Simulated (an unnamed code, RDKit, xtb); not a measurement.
# Isomers of CH9ClSi3, a sample narrowed down, part 2 of 2

Which of a sample of isomers of CH9ClSi3 is the most stable in the gas at 298.15 K, and what are its properties? The sample is small against all isomers, and the most stable one of this formula need not be in it.

xtb, the unnamed code and PySCF; isolated molecules.

### 6 The relaxed candidates

```
label     spin  r2SCAN-D4/def2-SVP (kcal/mol)  PBE-D3(BJ)/def2-SVP, relaxed (kcal/mol)  time
c712a  singlet                            1.3                                      0.0  23 s
c135a  singlet                            1.8                                      1.2  14 s
c458b  singlet                            0.0                                      3.9  13 s
```

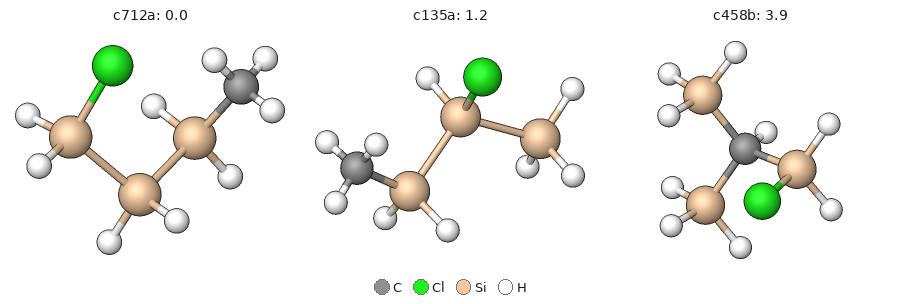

The relaxed structures, with energies at PBE-D3(BJ)/def2-SVP in kcal/mol.

### 7 Are they minima? Harmonic frequencies

The lowest few in one piece go on as finalists. In this search the thermal terms come from GFN2-xTB at its own nearest minimum. The first, c712a:

File start.xyz:

```xyz
14
c712a
C      2.460812     0.013745     1.285540
Cl     0.797891     2.899702    -0.637363
Si     1.220549    -1.130154     0.429322
Si    -0.906206    -0.119284     0.330631
Si    -0.830090     1.681820    -1.176537
H      2.159854     0.196054     2.336542
H      2.500542     0.989690     0.762830
H      3.474029    -0.436115     1.284780
H      1.103362    -2.446689     1.155519
H      1.646406    -1.425102    -0.986924
H     -1.965895    -1.082471    -0.146405
H     -1.318406     0.408181     1.682164
H     -2.062862     2.543634    -1.162083
H     -0.595936     1.203151    -2.583645
```

Run with:

```console
xtb start.xyz --gfn 2 --ohess tight
```

Standard output (excerpt; [...] marks lines left out):

```text
* xtb version 6.7.1
[...]
          :  # basis functions                  53          :
[...]
          :  # electrons                        32          :
[...]
          :  Hamiltonian                  GFN2-xTB          :
[...]
          :  net charge                          0          :
          :  unpaired electrons                  0          :
[...]
   *** convergence criteria satisfied after 16 iterations ***
[...]
   *** GEOMETRY OPTIMIZATION CONVERGED AFTER 22 ITERATIONS ***
[...]
   *** convergence criteria satisfied after 3 iterations ***
[...]
         ::                     SUMMARY                     ::
         :::::::::::::::::::::::::::::::::::::::::::::::::::::
         :: total energy             -16.487011858588 Eh    ::
         :: gradient norm              0.000096271328 Eh/a0 ::
         :: HOMO-LUMO gap              3.878604011854 eV    ::
         ::.................................................::
         :: SCC energy               -16.622687345525 Eh    ::
         :: -> isotropic ES            0.035802470481 Eh    ::
         :: -> anisotropic ES         -0.000776561230 Eh    ::
         :: -> anisotropic XC          0.006032151665 Eh    ::
         :: -> dispersion             -0.011299516609 Eh    ::
         :: repulsion energy           0.135675486937 Eh    ::
         :: add. restraining           0.000000000000 Eh    ::
         :: total charge              -0.000000000000 e     ::
         :::::::::::::::::::::::::::::::::::::::::::::::::::::
[...]
        16        2.0000           -0.3643788              -9.9153 (HOMO)
        17                         -0.2218430              -6.0367 (LUMO)
[...]
molecular dipole:
                 x           y           z       tot (Debye)
 q only:       -0.679      -0.973       0.062
   full:       -0.329      -0.473       0.075       1.476
molecular quadrupole (traceless):
[...]
          | TOTAL ENERGY              -16.487011858685 Eh   |
          | TOTAL ENTHALPY            -16.388734232963 Eh   |
          | TOTAL FREE ENERGY         -16.436759542767 Eh   |
          | GRADIENT NORM               0.000096131638 Eh/α |
[...]
```

### 8 Zero-point energy and free-energy terms

As xtb prints them, at 298.15 K, with its own treatment of low modes:

```
label                   SMILES     spin  lowest mode (cm⁻¹)  zero-point (kcal/mol)  G − E (kcal/mol)
c712a    C[SiH2][SiH2][SiH2]Cl  singlet                  18                   54.4              31.5
c135a  C[SiH2][Si@H]([SiH3])Cl  singlet                  13                   54.1              30.7
c458b  [SiH3]C([SiH3])[SiH2]Cl  singlet                  42                   51.7              29.5
```

### 9 Energies at the top level

Single points at CCSD(T)/def2-SVP + MP2/def2-TZVPP - MP2/def2-SVP on the refined geometries decide the order.

c712a, CCSD(T)/def2-SVP:

File input.yaml:

```yaml
basis:
  gaussian: {orbitals: def2-SVP}
crystal:
  periodic: [false, false, false]
  atoms:
    - {symbol: C, position_ang: [2.460812, 0.013745, 1.285540]}
    - {symbol: Cl, position_ang: [0.797891, 2.899702, -0.637363]}
    - {symbol: Si, position_ang: [1.220549, -1.130154, 0.429322]}
    - {symbol: Si, position_ang: [-0.906206, -0.119284, 0.330631]}
    - {symbol: Si, position_ang: [-0.830090, 1.681820, -1.176537]}
    - {symbol: H, position_ang: [2.159854, 0.196054, 2.336542]}
    - {symbol: H, position_ang: [2.500542, 0.989690, 0.762830]}
    - {symbol: H, position_ang: [3.474029, -0.436115, 1.284780]}
    - {symbol: H, position_ang: [1.103362, -2.446689, 1.155519]}
    - {symbol: H, position_ang: [1.646406, -1.425102, -0.986924]}
    - {symbol: H, position_ang: [-1.965895, -1.082471, -0.146405]}
    - {symbol: H, position_ang: [-1.318406, 0.408181, 1.682164]}
    - {symbol: H, position_ang: [-2.062862, 2.543634, -1.162083]}
    - {symbol: H, position_ang: [-0.595936, 1.203151, -2.583645]}
correlation: {method: ccsd_t, frozen_orbitals: {C: 1, H: 0, Cl: 5, Si: 5}}
```

Run with:

```console
dft run input.yaml --threads 4 --pin off --max-ram 7830MiB --events-out events.jsonl --progress --plain --runs-dir runs
```

Standard output (excerpt; [...] marks lines left out):

```text
Warning: RAYON_NUM_THREADS=4 ignored (pool sized by the plan → 4); use --threads N
Functional definition: HF
  name "HF"
[...]
1279 factors; integrals over basis functions are off by at most 1.2e-3 eV
[...]
mean field -37252.68407863 eV, -1369.0108891136 hartree, gradient 1.6e-6 eV, S^2 0.000000; 0 other end points of the search recorded, 0 dependent functions left out
21 core orbitals not correlated: weight in the atoms' cores, before any rotation towards them, 1.000 or more for the frozen orbitals, at most 0.000 for the correlated occupied ones
reference -37252.68407863 eV, -1369.0108891136 hartree; 16, 16 occupied and 94, 94 virtual orbitals, 1279 factors
second order -15.74803955 eV of doubles, -0.00000000 eV of singles
cycle   1  -17.44234900 eV  change    -1.7e0 eV  update   9.8e-2
[...]
cycle   8  -18.08243624 eV  change   -1.3e-5 eV  update   2.4e-5
perturbative correction -0.48824524 eV, -0.0179426815 hartree
Total energy: -37271.25476011 eV, -1369.6933490703 hartree
```

Run time: 9.6 s. Hardware: 4 threads of Arm Neoverse V1, shared host; peak memory 0.7 GiB.

### 10 c712a at MP2/def2-TZVPP

Changes to input.yaml since step 9:

```diff
@@ -1,3 +1,3 @@
 basis:
-  gaussian: {orbitals: def2-SVP}
+  gaussian: {orbitals: def2-TZVPP}
 crystal:
@@ -19,2 +19,2 @@
     - {symbol: H, position_ang: [-0.595936, 1.203151, -2.583645]}
-correlation: {method: ccsd_t, frozen_orbitals: {C: 1, H: 0, Cl: 5, Si: 5}}
+correlation: {method: mp2, frozen_orbitals: {C: 1, H: 0, Cl: 5, Si: 5}}
```

Run with:

```console
dft run input.yaml --threads 4 --pin off --max-ram 7830MiB --events-out events.jsonl --progress --plain --runs-dir runs
```

Standard output:

```text
Warning: RAYON_NUM_THREADS=4 ignored (pool sized by the plan → 4); use --threads N
Functional definition: HF
  name "HF"
  exchange = exact_x
  correlation = 0
1841 factors; integrals over basis functions are off by at most 1.2e-3 eV
mean field evaluation 1: about -37263.1353 eV, gradient 2.8e1 eV
mean field evaluation 2: about -37263.4413 eV, gradient 2.9e1 eV
mean field evaluation 4: about -37266.4974 eV, gradient 3.5e0 eV
mean field evaluation 8: about -37266.5616 eV, gradient 1.4e-1 eV
mean field -37266.56168008 eV, -1369.5208815602 hartree, gradient 5.9e-6 eV, S^2 0.000000; 0 other end points of the search recorded, 0 dependent functions left out
21 core orbitals not correlated: weight in the atoms' cores, before any rotation towards them, 1.000 or more for the frozen orbitals, at most 0.000 for the correlated occupied ones
reference -37266.56168008 eV, -1369.5208815602 hartree; 16, 16 occupied and 288, 288 virtual orbitals, 1841 factors
second order -20.25951397 eV of doubles, -0.00000000 eV of singles
Total energy: -37286.82119405 eV, -1370.2654049662 hartree
```

Run time: 6.9 s. Hardware: 4 threads of Arm Neoverse V1, shared host; peak memory 0.98 GiB.

### 11 c135a at CCSD(T)/def2-SVP

File input.yaml:

```yaml
crystal:
  periodic: [false, false, false]
  atoms:
    - {symbol: C, position_ang: [0.693992, 2.133219, 1.031244]}
    - {symbol: Cl, position_ang: [4.129228, 0.760030, -0.132393]}
    - {symbol: Si, position_ang: [0.707065, 0.272791, 0.685533]}
    - {symbol: Si, position_ang: [2.403994, -0.213104, -0.870691]}
    - {symbol: Si, position_ang: [2.932886, -2.495229, -1.065762]}
    - {symbol: H, position_ang: [-0.000324, 2.380078, 1.859143]}
    - {symbol: H, position_ang: [1.714290, 2.463451, 1.311169]}
    - {symbol: H, position_ang: [0.382280, 2.697311, 0.129773]}
    - {symbol: H, position_ang: [-0.618097, -0.209580, 0.150309]}
    - {symbol: H, position_ang: [1.014350, -0.505691, 1.938966]}
    - {symbol: H, position_ang: [2.100909, 0.374766, -2.226271]}
    - {symbol: H, position_ang: [1.747511, -3.251028, -1.608368]}
    - {symbol: H, position_ang: [4.107078, -2.692228, -1.985446]}
    - {symbol: H, position_ang: [3.274376, -3.035314, 0.296146]}
basis:
  gaussian:
    orbitals: def2-SVP
correlation:
  method: ccsd_t
  frozen_orbitals: {C: 1, H: 0, Cl: 5, Si: 5}
```

Run with:

```console
dft run input.yaml --threads 4 --pin off --max-ram 7830MiB --events-out events.jsonl --progress --plain --runs-dir runs
```

Standard output (excerpt; [...] marks lines left out):

```text
Warning: RAYON_NUM_THREADS=4 ignored (pool sized by the plan → 4); use --threads N
Functional definition: HF
  name "HF"
[...]
1276 factors; integrals over basis functions are off by at most 1.2e-3 eV
[...]
mean field -37252.64012200 eV, -1369.0092737372 hartree, gradient 1.1e-6 eV, S^2 0.000000; 0 other end points of the search recorded, 0 dependent functions left out
21 core orbitals not correlated: weight in the atoms' cores, before any rotation towards them, 1.000 or more for the frozen orbitals, at most 0.000 for the correlated occupied ones
reference -37252.64012200 eV, -1369.0092737372 hartree; 16, 16 occupied and 94, 94 virtual orbitals, 1276 factors
second order -15.72383543 eV of doubles, -0.00000000 eV of singles
cycle   1  -17.41451630 eV  change    -1.7e0 eV  update   9.9e-2
[...]
cycle   8  -18.06084201 eV  change   -1.4e-5 eV  update   2.5e-5
perturbative correction -0.48719922 eV, -0.0179042411 hartree
Total energy: -37271.18816323 eV, -1369.6909016800 hartree
```

Run time: 9.3 s. Hardware: 4 threads of Arm Neoverse V1, shared host; peak memory 0.7 GiB.

### 12 Putting it together

Energies in kcal/mol from c458b; G adds the thermal terms to the CCSD(T)/def2-SVP + MP2/def2-TZVPP - MP2/def2-SVP energy. The columns left of the relaxed level are at the tight-binding geometries.

```csv
label,SMILES,spin,GFN2-xTB,HF/STO-3G,r2SCAN-D4/def2-SVP,PBE-D3(BJ)/def2-SVP,HF/def2-SVP,MP2/def2-SVP,CCSD(T)/def2-SVP + MP2/def2-TZVPP - MP2/def2-SVP,G,share at equilibrium,T1
c458b,[SiH3]C([SiH3])[SiH2]Cl,singlet,0.0,0.0,0.0,0.0,0.0,0.0,0.0,0.0,100.0 %,0.010
c135a,C[SiH2][Si@H]([SiH3])Cl,singlet,12.1,-11.9,1.8,-2.7,4.9,6.7,4.8,6.0,< 0.1 %,0.011
c712a,C[SiH2][SiH2][SiH2]Cl,singlet,11.1,-10.9,1.3,-3.9,3.8,5.1,4.0,6.0,< 0.1 %,0.011
```

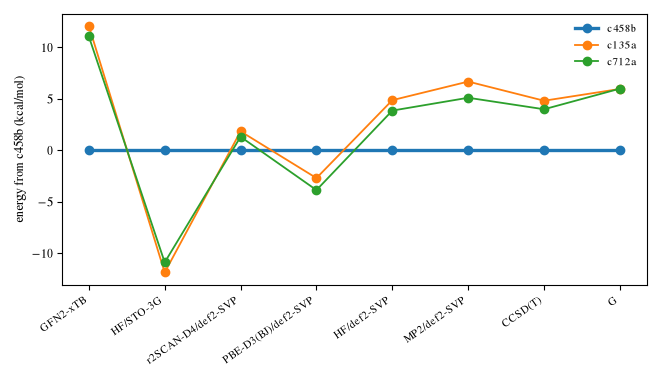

The finalists at each level, measured from c458b.

Lowest found: c458b, `[SiH3]C([SiH3])[SiH2]Cl`, a singlet. Bond lengths: C1–Si3 1.903 Å, C1–Si4 1.903 Å, C1–Si5 1.882 Å, Cl2–Si5 2.088 Å, Si3–H6 1.502 Å, Si3–H7 1.505 Å, Si3–H8 1.506 Å, C1–H9 1.116 Å, Si4–H10 1.505 Å, Si4–H11 1.502 Å, Si4–H12 1.506 Å, Si5–H13 1.502 Å, Si5–H14 1.502 Å. Some angles: Si3–C1–Si4 111.8°, Si3–C1–Si5 112.8°, Si4–C1–Si5 112.8°, C1–Si5–Cl2 108.9°, C1–Si3–H6 110.3°, C1–Si3–H7 109.6°, C1–Si3–H8 110.1°, Si3–C1–H9 106.8°, Si4–C1–H9 106.8°, Si5–C1–H9 105.2°.

```xyz
14

C     0.5029    1.1202    0.4865
Cl    0.5475    2.0561   -2.6068
Si    2.0050    2.1920    0.9528
Si    1.0113   -0.6654    0.0677
Si   -0.5671    1.9052   -0.8476
H     3.0081    2.1954   -0.1646
H     2.6555    1.6381    2.1918
H     1.5673    3.6066    1.2250
H    -0.1487    1.0666    1.3911
H     1.6199   -1.3146    1.2814
H     2.0190   -0.6719   -1.0455
H    -0.1944   -1.4615   -0.3558
H    -0.9961    3.2899   -0.4532
H    -1.7761    1.0622   -1.1379
```

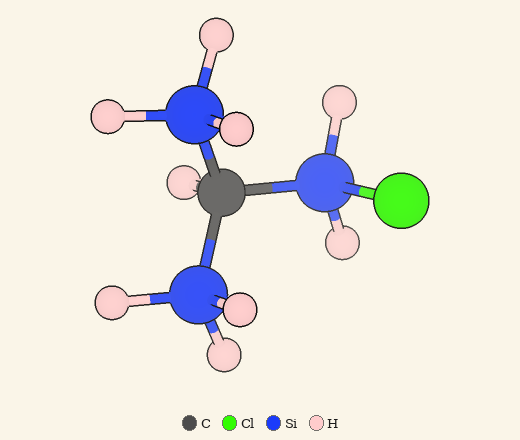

The lowest structure found, seen from a chosen angle (carbon dark grey, chlorine green, silicon blue, hydrogen pink).

### 13 Outcome

What follows sums up all 2 parts.

| quantity | value |
| --- | --- |
| lowest structure found | [SiH3]C([SiH3])[SiH2]Cl, singlet |
| next finalist | C[SiH2][Si@H]([SiH3])Cl, singlet, 6.0 kcal/mol higher in G |
| share at equilibrium, among the finalists | 100.0 % |
| funnel | 14 starts, 14 minima at GFN2-xTB, 8 screening runs, 3 relaxed, 3 ranked |

**Reading.** The search ends on `[SiH3]C([SiH3])[SiH2]Cl`. The margin of 6.0 kcal/mol over the next finalist is beyond the usual error of the last level; it says nothing of structures that weren't ranked. GFN2-xTB, r2SCAN-D4/def2-SVP, HF/def2-SVP and MP2/def2-SVP already put its bonding pattern lowest among the structures in one piece; HF/STO-3G favours the singlet C[SiH2][Si@H]([SiH3])Cl; PBE-D3(BJ)/def2-SVP favours the singlet C[SiH2][SiH2][SiH2]Cl. One minimum inside the window was never screened. The search is not exhaustive (a finite list of starts, one conformer a finalist), so a lower isomer can't be ruled out. Only 7 drawn patterns were tried, so whole families of isomers are missing, and the result ranks this sample alone.
